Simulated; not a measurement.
**Run report: MoSe2, single-point calculation**

- system: MoSe2 (slab, 6 atoms in the cell)
- method: DFT PBE+D3(BJ), scalar-relativistic, plane waves, PAW, PAW set soft_1, no spin polarisation

Figures and captions count atoms from 1; the log counts them from 0 in places.

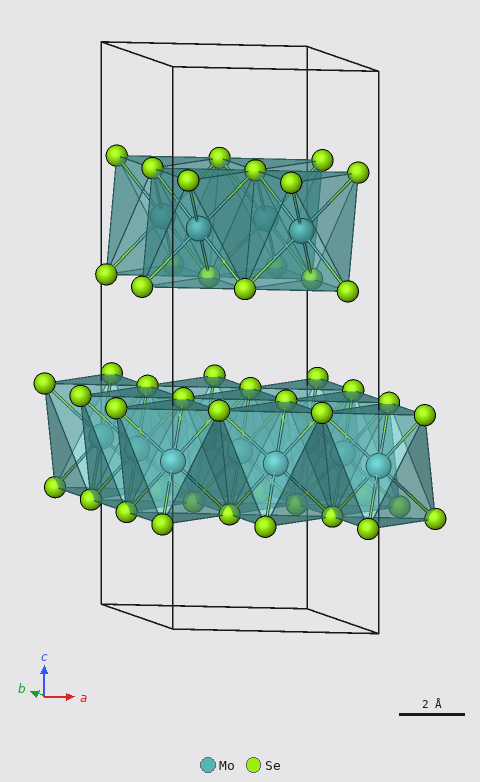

*The structure (polyhedral view of the 2 × 2 repeat of the cell, with the vacuum cut short, seen slightly off an axis; polyhedra are completed across the faces of the cell). An atom can appear more than once, as a periodic image.*

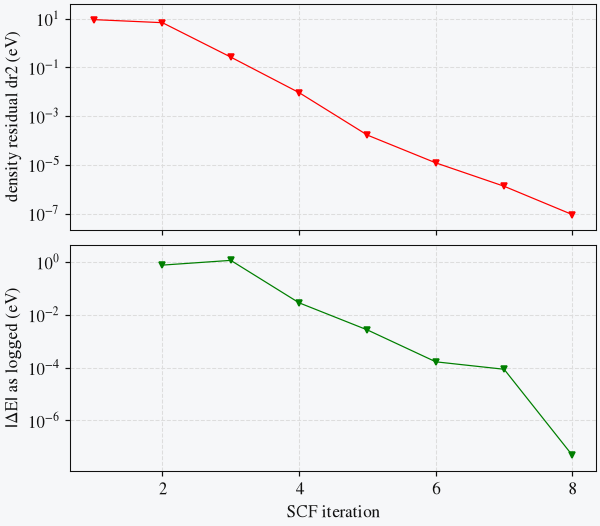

*Convergence of the self-consistent field: density residual dr2 and size of the energy change against the SCF iteration.*

The residual falls at every step.

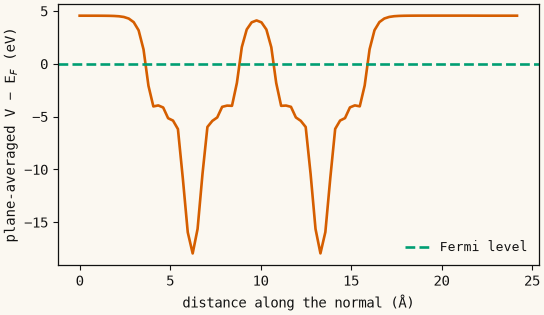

*Plane average of the electrostatic potential energy of an electron across the cell, from the Fermi level.*

The vacuum level lies 4.56 eV above the Fermi level.

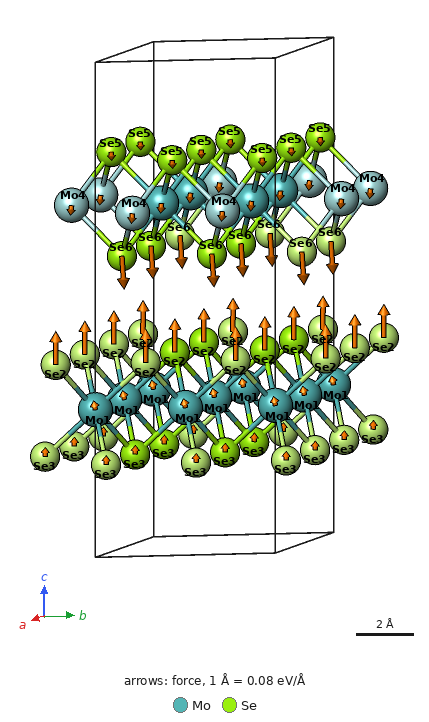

*Forces on the atoms as orange arrows (ball-and-stick view of the 2 × 2 repeat of the cell, with the vacuum cut short, seen slightly off an axis; neighbours outside the cell are drawn fainter; atoms are numbered from 1 in the order of the input).*

The largest act on Se2, Se6 (0.10 eV/Å); Mo4 (0.03 eV/Å). The geometry is not a stationary point of this energy.

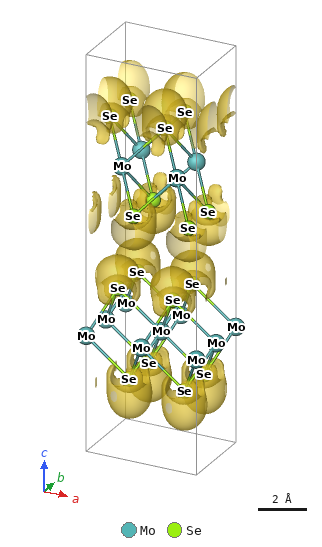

*Isosurface of the electron localisation function at 0.75 (yellow), seen slightly off an axis. Core shells and regions of very low density are left out. Sticks mark near contacts.*

Along the contacts the grid gives the following. Mo–Se (2.55 Å): the ELF is about 0.40 at the midpoint. Core electrons are frozen (PAW), so the fields are smoothed inside the atomic spheres.

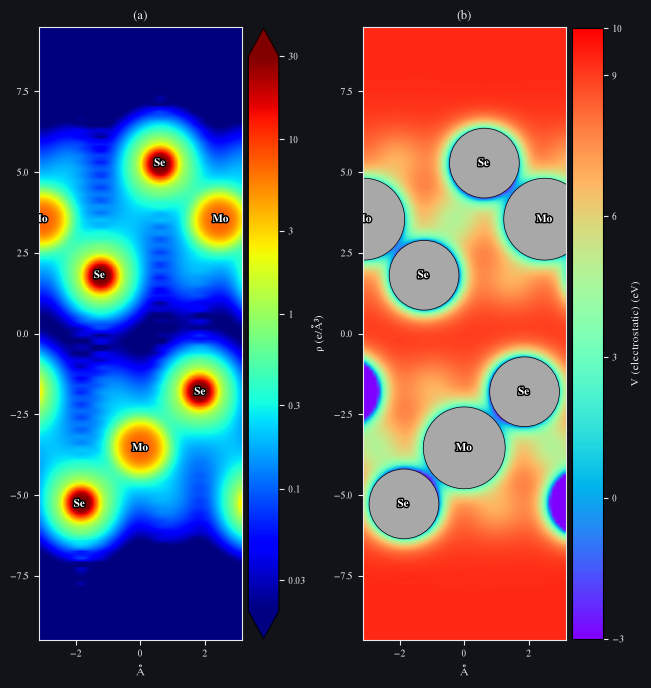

*(a) valence electron density; (b) electrostatic potential energy of an electron on the (110) plane of the calculation cell, a cut from vacuum to vacuum. Grey discs, where drawn, cover atomic cores.*

Atoms in the plane: Mo and Se. Mo–Se (2.55 Å): ρ is about 0.49 e/Å³ halfway. The density dies away to nearly zero in the vacuum.

The input and output of the run follow.

Input
```yaml
crystal:
  lattice:
    - [3.2339993172, 0.0, 0.0]
    - [-1.6169996586, 2.8007255645, 0.0]
    - [0.0, 0.0, 24.4440464976]
  atoms:
    - { symbol: Mo, position: [0.0, 0.0, 0.2551137196] }
    - { symbol: Se, position: [0.3333333333, 0.6666666667, 0.3261335332] }
    - { symbol: Se, position: [0.6666666667, 0.3333333333, 0.1840939061] }
    - { symbol: Mo, position: [1.4444444444, 0.5555555556, 0.5448375691] }
    - { symbol: Se, position: [1.1111111111, -0.1111111111, 0.6158573827] }
    - { symbol: Se, position: [0.7777777778, 0.2222222222, 0.4738177556] }
basis:
  ecutwfc: 420
kpoints:
  mp_grid: { grid: [12, 12, 1] }
hamiltonian:
  xc: pbe
  pseudopotentials: { kind: paw, paw: { folder: soft_1 } }
  dispersion: d3bj
scf:
  occupations: { method: gaussian, width: 0.1 }
output:
  forces: true
  eigenvalues: true
  write_density: true
  write_potential: true
  elf: true
  volumetric_format: npy
efield:
  axis: 3
  dipole_correction: true
  ramp_width: 0.04
```

Command:
```bash
dft run input.yaml --threads 4 --pin off --max-ram 12288MiB --backend cpu --events-out ev --progress --plain --runs-dir out
```

The program's output
```
Engine: dft, aarch64-unknown-linux-gnu
Pseudopotentials: kind: paw
Pseudopotential: Mo, paw, valence charge 14, recommended cutoff 420 eV (normal), [file]
Pseudopotential: Se, paw, valence charge 16, recommended cutoff 420 eV (normal), [file]
Functional definition: PBE
  parameter kappa = 0.804
  parameter beta = 0.06672455060314922
  exchange = pbe_x(kappa = kappa, mu = beta*pi^2/3)
  correlation = pbe_c(beta = beta)
Crystal: 6 atoms, lattice volume = 221.403 Å³
Basis set: ecut = 420 eV, 4401 PW (Γ), exchange–correlation on 48×48×360 points (8 copies of the dense FFT grid, shifted against one another)
Bands: 56, of which v1, the nominal top of the filled ones, is band 46 counted from 1 (45 counted from 0)
Symmetry: 2 space group operations
Space group: Cm (ITA 8), of the structure as read, at distance tolerance 6.0e-5 Å
k-points: 43 of 144 (time reversal used)
Non-local potential: Mo, projectors of the file, l = 0: 3, l = 1: 2, l = 2: 2, l = 3: 1
Non-local potential: Se, projectors of the file, l = 0: 2, l = 1: 2, l = 2: 3, l = 3: 1
PAW form: soft (Blöchl's): semilocal exchange-correlation on the pseudo side does not see the compensation charge
PAW one-centre angular grid: Mo, 590 points (default); XC on 64 Gauss nodes
PAW one-centre angular grid: Se, 590 points (default); XC on 64 Gauss nodes
Initial density: superposition of atomic densities (neutral atoms: chi_scale 0, normalization atom)
Initial wavefunctions: pseudopotential atomic-orbital guess
Functional: x = pbe(κ = 0.804, μ = 0.2195149727645171), c = pbe(β = 0.06672455060314922)
SCF iter   1: F=—  HF=-31795.440955 eV  |F-HF|=—  |Δ(HF+E_count)|=         —  Δρ=5.11e-2  dr2=9.05e0  ethr=3.10e-3  p=-0.000 e·Å  D=-8.97e-9 V/Å  ΔV_dip=0.00 eV  dr2_dipole=1.70e-4  V_vac-E_F(+/−)=5.15/5.15 eV  ⟨swp⟩=9.0  Hψ=9791  notcnv=0
efield: sawtooth ramp at fractional position 0.8800 (placed from the atoms, in the widest stretch of the axis that holds none; the zero of the levels goes with the place), width 0.0400; the density the first Hamiltonian is built on has a dipole p = -0.000 e·Å; the dipole correction subtracts the counter field D = -8.97e-9 V/Å, which shifts the + side's vacuum level by +0.00 eV against the − side's; the planar-averaged density in the ramp window peaks in size at 8.8e-7 e/Å³
preconditioner: auto → LDOS  [metal: Δε(μ)=0.010 eV  Ē_g=8.883 eV  σ=0.100 eV  W_gap=0.06  n_scr=48 (ndim 8)  ℏωp=15.0 eV  f_vac=0.439  D(μ)=2.25/eV (n_scr^D=10)  β→1.0]
SCF iter   2: F=—  HF=-31794.685807 eV  |F-HF|=—  |Δ(HF+E_count)|=   7.55e-1  Δρ=4.42e-2  dr2=6.78e0  ethr=3.10e-3  p=-0.000 e·Å  D=-1.64e-4 V/Å  ΔV_dip=0.00 eV  dr2_dipole=1.10e-3  V_vac-E_F(+/−)=4.58/4.58 eV  ⟨swp⟩=3.0  Hψ=5615  notcnv=0  defer=105
SCF iter   3: F=—  HF=-31793.545271 eV  |F-HF|=—  |Δ(HF+E_count)|=    1.14e0  Δρ=7.30e-3  dr2=2.63e-1  ethr=3.10e-3  p=-0.001 e·Å  D=-1.10e-3 V/Å  ΔV_dip=0.03 eV  dr2_dipole=2.71e-6  V_vac-E_F(+/−)=4.54/4.51 eV  ⟨swp⟩=2.9  Hψ=5069  notcnv=0  defer=126
SCF iter   4: F=—  HF=-31793.517092 eV  |F-HF|=—  |Δ(HF+E_count)|=   2.82e-2  Δρ=1.44e-3  dr2=9.18e-3  ethr=2.86e-4  p=-0.000 e·Å  D=-9.80e-5 V/Å  ΔV_dip=0.00 eV  dr2_dipole=4.94e-6  V_vac-E_F(+/−)=4.61/4.61 eV  ⟨swp⟩=2.0  Hψ=3151  notcnv=0  defer=126
SCF iter   5: F=—  HF=-31793.514443 eV  |F-HF|=—  |Δ(HF+E_count)|=   2.65e-3  Δρ=3.98e-4  dr2=1.66e-4  ethr=9.98e-6  p=-0.000 e·Å  D=-3.10e-4 V/Å  ΔV_dip=0.01 eV  dr2_dipole=3.78e-6  V_vac-E_F(+/−)=4.57/4.56 eV  ⟨swp⟩=3.5  Hψ=4812  notcnv=0  defer=126
SCF iter   6: F=—  HF=-31793.514608 eV  |F-HF|=—  |Δ(HF+E_count)|=   1.65e-4  Δρ=7.40e-5  dr2=1.21e-5  ethr=1.81e-7  p=-0.000 e·Å  D=-2.07e-4 V/Å  ΔV_dip=0.01 eV  dr2_dipole=5.58e-8  V_vac-E_F(+/−)=4.56/4.56 eV  ⟨swp⟩=2.0  Hψ=2993  notcnv=0  defer=126
SCF iter   7: F=—  HF=-31793.514522 eV  |F-HF|=—  |Δ(HF+E_count)|=   8.62e-5  Δρ=1.95e-5  dr2=1.33e-6  ethr=1.31e-8  p=-0.000 e·Å  D=-2.18e-4 V/Å  ΔV_dip=0.01 eV  dr2_dipole=8.97e-9  V_vac-E_F(+/−)=4.56/4.56 eV  ⟨swp⟩=2.4  Hψ=3933  notcnv=0  defer=126
SCF iter   8: F=-31793.514522 eV  HF=-31793.514522 eV  |F-HF|=5.36e-9  |Δ(HF+E_count)|=   4.74e-8  Δρ=5.76e-6  dr2=9.10e-8  ethr=1.09e-10  p=-0.000 e·Å  D=-2.10e-4 V/Å  ΔV_dip=0.01 eV  dr2_dipole=4.89e-10  V_vac-E_F(+/−)=4.56/4.56 eV  ⟨swp⟩=18.1  Hψ=20855  notcnv=0
SCF 1 converged in 8 iterations: F = -31793.514522 eV  dr2 = 9.10e-8
  greatest PAW one-centre occupation: 1.000 electrons in one spin orbital (limit 2), on the Se atom at site 5 (counted from 0), in its partial waves of l = 2
WARN: The output density's exchange-correlation potential varies sharply where the density is thin. Do not read a vacuum level from v_tot or v_xc, or from such a field of the output density. On a cell that repeats whose density bears no net charge and no dipole along the vacuum's axis use v_es (v_loc + v_h of the components); under efield.dipole_correction with no amplitude use v_es + v_field, which holds any external_charges[].barrier, or the levels of the report's work_function block, which leave it out; under a non-zero efield.amplitude the vacuum is tilted and has no level; on a cell that repeats and bears such a dipole with no correction it is tilted too, and efield.dipole_correction with no amplitude gives each side of its ramp a level where efield: is served; in a cell that repeats whose density bears a net charge (total_charge, or a fill off its count) it is curved and has none; of a slab under crystal.periodic whose density bears no net charge use v_es, which has a level on each side, short of where the two are joined; of another it falls or rises all the way out and has none; of a slab beside external_charges read slab_vacuum_level instead, which it has where they leave it neutral. The grid or the basis barely resolves most such structure, and the values can differ between equally converged runs; as a rule a tighter scf.convergence.dr2_threshold does not remove it. Where the density itself ripples (under the LDA too) a higher basis.ecutwfc lessens it. The files hold the spikes' plane waves up to the density's cutoff. Files: v_tot_of_output_density and the like, and their columns of v_z.tsv (output.write_potential); v_xc_of_output_density and the like, and their columns of v_comp_z.tsv (output.write_potential_components). Measured: with its Gaussian average of σ = 0.25 Å subtracted twice, the exchange-correlation potential is over 0.1 eV at 11 of the grid points where the equally averaged density (valence and model cores) is under 1e-3 e/Å³, and 0.165 eV at the most among them, at an averaged density of 2.0e-8 e/Å³. The input density's (outcome.potential() and, of a run that writes arrays, v_tot and v_xc) is over 0.1 eV, so measured, at 83 points of its own thin density, 0.125 eV at the most. See output.write_potential in the manual, Limitations
SCF converged after 8 iterations
Free energy (F): -31793.514522 eV
Harris-Foulkes:  -31793.514522 eV  (|F-HF|=5.36e-9)
Internal energy: -31793.502155 eV  (E = F + TS)
E sigma→0 (E₀):  -31793.508338 eV
Entropy (-TS):   -0.012367 eV (-2.061 meV/atom)
Fermi energy:    4.758951 eV
Dipole field:    D = -0.000238 V/Å  (p = -0.000291 e·Å, saw-weighted, corrected)
Work function:   Φ+ = 4.5638 eV   Φ− = 4.5579 eV
Levels:          The Fermi level and band energies are counted from a zero that moves with the ramp; work functions are not
--- Per-component energies (eV) ---
  E_band       = -2367.936803
  E_kinetic    = 1287.993799
  E_local      = -84664.139206  (includes V_loc(G=0)·N_el)
  E_nonlocal   = -1118.677214
  E_hartree    = 42000.509732
  E_xc         = -693.491038
  E_vxc        = -801.879133  (∫ρ·V_xc dr)
  E_paw        = -14944.319648  (= ΣΔE_a)
  E_vpaw       = -1072.266231  (= ΣTr[D̂ρ^β])
  E_aug_tail   = -0.001373  (compensation charges beyond the density's cutoff)
  E_efield     = 0.000000  (sawtooth field / dipole correction)
  E_vefield    = 0.000000  (∫n·V_field dr)
  E_ewald      = 26341.009779
  E_disp       = -2.386986  (pairwise vdW)
  E_smearing   = -0.012367  (= −TS)
  E_closure    = 0.000000  (closes the sum)
  Σ components = -31793.514522   (vs F -31793.514522, Δ=0.00e0)
--- Forces (eV/Å), atoms counted from 1 ---
  atom   1  Mo     0.00658563    -0.00380221     0.02750467
  atom   2  Se    -0.00029426     0.00016989     0.09730052
  atom   3  Se    -0.00105383     0.00060843     0.02759485
  atom   4  Mo     0.00364967    -0.00210714    -0.03033741
  atom   5  Se    -0.00151096     0.00087235    -0.02549963
  atom   6  Se    -0.00737776     0.00425955    -0.09653109
  max |Σ_I F_I| component: 3.19e-5 eV/Å
--- Band table (eV; the first three rows and the last of 43) ---
  k-point 0: bands = ["-56.8055", "-56.8017", "-43.4505", "-43.4505", "-43.4499", "-43.4498", "-43.4460", "-43.4460", "-43.4457", "-43.4457", "-43.4054", "-43.4052", "-43.4024", "-43.4023", "-43.4019", "-43.4016", "-43.3977", "-43.3977", "-43.3879", "-43.3845", "-43.3838", "-43.3791", "-30.9224", "-30.9198", "-30.7674", "-30.7671", "-30.7630", "-30.7625", "-10.3414", "-10.2800", "-9.5287", "-9.4429", "-1.6459", "-1.3389", "1.2689", "1.8056", "1.8068", "1.8115", "1.8126", "2.0021", "3.2278", "3.6572", "4.0732", "4.0735", "4.0775", "4.0775", "5.4582", "5.4764", "5.4867", "5.5040", "8.1041", "8.1312", "8.1462", "8.1730", "8.6847", "8.8547"]
  k-point 1: bands = ["-56.8035", "-56.7997", "-43.4505", "-43.4502", "-43.4499", "-43.4495", "-43.4459", "-43.4457", "-43.4456", "-43.4453", "-43.4056", "-43.4052", "-43.4025", "-43.4023", "-43.4020", "-43.4016", "-43.3979", "-43.3977", "-43.3878", "-43.3844", "-43.3836", "-43.3789", "-30.9180", "-30.9154", "-30.7882", "-30.7838", "-30.7720", "-30.7674", "-10.2355", "-10.1744", "-9.4698", "-9.3864", "-1.5045", "-1.1973", "0.8758", "1.2194", "1.8644", "1.8691", "2.0725", "2.4195", "3.2000", "3.4677", "3.7330", "3.8360", "3.8400", "3.8448", "5.2639", "5.3210", "5.6418", "5.6516", "7.6080", "7.6244", "8.0422", "8.0604", "8.8564", "9.0318"]
  k-point 2: bands = ["-56.7981", "-56.7943", "-43.4505", "-43.4499", "-43.4492", "-43.4485", "-43.4459", "-43.4457", "-43.4446", "-43.4443", "-43.4059", "-43.4054", "-43.4028", "-43.4025", "-43.4023", "-43.4018", "-43.3982", "-43.3978", "-43.3873", "-43.3839", "-43.3831", "-43.3784", "-30.9060", "-30.9034", "-30.8450", "-30.8405", "-30.7850", "-30.7805", "-9.9307", "-9.8710", "-9.3005", "-9.2242", "-1.1092", "-0.8052", "0.3135", "0.5636", "1.9618", "1.9672", "2.0438", "2.1357", "2.5718", "2.7984", "3.4199", "3.4830", "3.4895", "3.6678", "5.0594", "5.2125", "5.8228", "5.8390", "6.8567", "7.0167", "7.9071", "7.9356", "9.2807", "9.4671"]
  k-point 42: bands = ["-56.7760", "-56.7723", "-43.4506", "-43.4496", "-43.4461", "-43.4454", "-43.4452", "-43.4446", "-43.4406", "-43.4404", "-43.4071", "-43.4061", "-43.4039", "-43.4035", "-43.4030", "-43.4025", "-43.3993", "-43.3984", "-43.3852", "-43.3818", "-43.3811", "-43.3764", "-31.0723", "-31.0678", "-30.8560", "-30.8534", "-30.8384", "-30.8340", "-8.5879", "-8.5447", "-8.0736", "-8.0207", "-2.0712", "-2.0188", "-0.7079", "-0.6071", "0.0402", "0.2368", "1.3990", "1.4160", "1.8700", "2.2243", "2.4896", "2.6232", "3.7280", "3.7846", "5.9620", "5.9668", "6.2318", "6.3835", "7.9255", "8.0357", "8.3169", "8.7212", "9.1751", "9.7105"]
```

Summary

- outcome: converged
- electrons treated: 92
- free energy: −31793.5145 eV
- work function, top face: 4.56 eV
- work function, bottom face: 4.56 eV
- Fermi energy: 4.759 eV
- gap on the k-point mesh: none (metallic)
- work function (upper face): 4.56 eV
- largest force (length of the vector): 0.097 eV/Å
- hardware: 4 threads of Arm Neoverse N1, 98 GiB of memory available, shared host
- wall time: 32 s (CPU time 2.1 min)
- peak memory: 0.79 GiB

Remarks

Warnings of the run: the exchange-correlation potential is rough where the density is thin.
